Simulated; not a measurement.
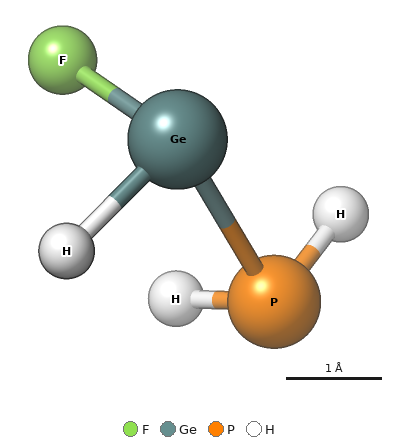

*The structure (ball-and-stick view, seen at a tilt). Sticks mark near contacts.*

**Energy and gradient calculation, with input and output: GePH₃F (charge −1)**

System: GePH₃F, charge −1, SMILES [F][GeH-][PH2].
Method: MP2/cc-pVQZ, RHF.

The geometry comes from this level: GFN2-xTB.

Input file:
```yaml
crystal:
  periodic: [false, false, false]
  atoms:
    - {symbol: F, position_ang: [-1.992760, -0.434340, 0.179850]}
    - {symbol: Ge, position_ang: [-0.247940, -1.315380, 0.180590]}
    - {symbol: P, position_ang: [1.235410, 0.634070, 0.129080]}
    - {symbol: H, position_ang: [-0.168730, -1.330970, -1.544590]}
    - {symbol: H, position_ang: [0.252610, 1.445790, -0.367950]}
    - {symbol: H, position_ang: [0.921410, 1.000820, 1.423010]}
basis:
  gaussian:
    orbitals: cc-pVQZ
total_charge: -1
magnetization:
  spin_polarized: false
correlation:
  method: mp2
output: {forces: true}
```

Launch command:
```bash
dft run input.yaml --threads 1 --pin off --max-ram 55680MiB --events-out events.jsonl --progress --plain --runs-dir runs
```

Log:
```
Functional definition: HF
  name "HF"
  exchange = exact_x
  correlation = 0
1640 factors; integrals over basis functions are off by at most 9.9e-4 eV
mean field evaluation 1: about -68501.8912 eV, gradient 1.5e1 eV
mean field evaluation 2: about -68501.9692 eV, gradient 1.6e1 eV
mean field evaluation 4: about -68503.0724 eV, gradient 2.7e0 eV
mean field evaluation 8: about -68503.1131 eV, gradient 2.7e-1 eV
mean field -68503.11382782 eV, -2517.4430000940 hartree, gradient 2.8e-6 eV, S^2 0.000000; 0 other end points of the search recorded, 0 dependent functions left out
15 core orbitals not correlated: weight in the atoms' cores, before any rotation towards them, 1.000 or more for the frozen orbitals, at most 0.000 for the correlated occupied ones
reference -68503.11382782 eV, -2517.4430000940 hartree; 15, 15 occupied and 242, 242 virtual orbitals, 1640 factors
second order -19.67258500 eV of doubles, -0.00000000 eV of singles
the calculation of the forces begins
mean field evaluation 16: about -68503.0264 eV, gradient 6.1e-1 eV
Total energy: -68522.78641282 eV, -2518.1659542582 hartree
Atom 0 at    -1.992760    -0.434340     0.179850 Å, force     1.452001    -0.601354     0.083531 eV/Å
Atom 1 at    -0.247940    -1.315380     0.180590 Å, force    -1.163824     0.730902    -1.555264 eV/Å
Atom 2 at     1.235410     0.634070     0.129080 Å, force     0.427754    -0.993568    -0.189361 eV/Å
Atom 3 at    -0.168730    -1.330970    -1.544590 Å, force    -0.016432    -0.064671     1.391748 eV/Å
Atom 4 at     0.252610     1.445790    -0.367950 Å, force    -0.688606     0.701947    -0.554530 eV/Å
Atom 5 at     0.921410     1.000820     1.423010 Å, force    -0.010893     0.226743     0.823876 eV/Å
Dipole moment:     0.198929    -0.091416     0.174666 e Å
```

Key numbers:

```csv
quantity,value
outcome,converged
total energy,−2518.165954 hartree
SCF energy,−2517.443000 hartree
MP2 energy,−2518.165954 hartree
correlation energy,−0.722954 hartree
basis functions,272
largest force,2.075 eV/Å
SCF solution under orbital rotations,stable
hardware,"1 thread of Arm Neoverse N1, 90 GiB of memory available, host not shared"
wall time,78 s
peak memory,0.92 GiB
```
